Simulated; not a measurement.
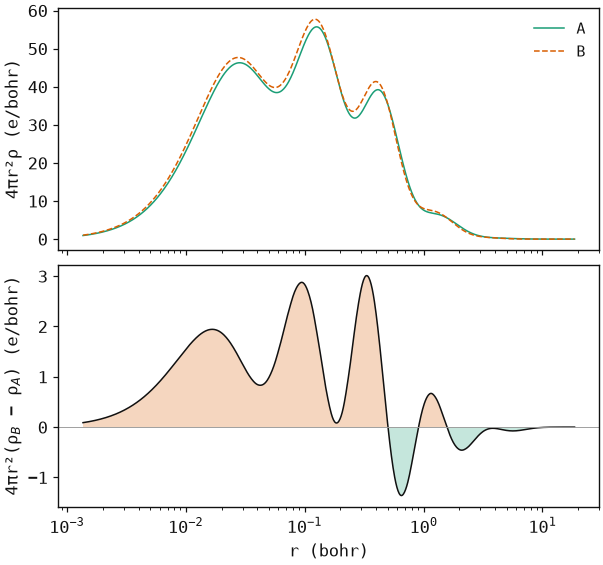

Two nuclei with the same 37 electrons, [Kr] 5s1 (high spin), were computed: Rb; Sr⁺. Method: scalar-relativistic Kohn-Sham, LB94 model potential, spin-polarised, spherical densities, finite nucleus; computed with the in-house radial solver.

The plot shows both radial densities and the radial density of run B less that of run A; on the logarithmic r axis, areas aren't charges.

Q: Which run is A and which is B? Where does the charge move?

Answer: A is Rb; B is Sr⁺. B holds 1.1 electrons more than A where the difference is positive (most at r = 0.33 bohr) and 1.1 electrons fewer where it is negative (most at r = 0.65 bohr), with no net change. The larger nuclear charge draws every shell in.

Of two timed runs behind this, the shorter took 4.1 s of wall time and the longer 6.8 s, on one thread (processor not recorded).
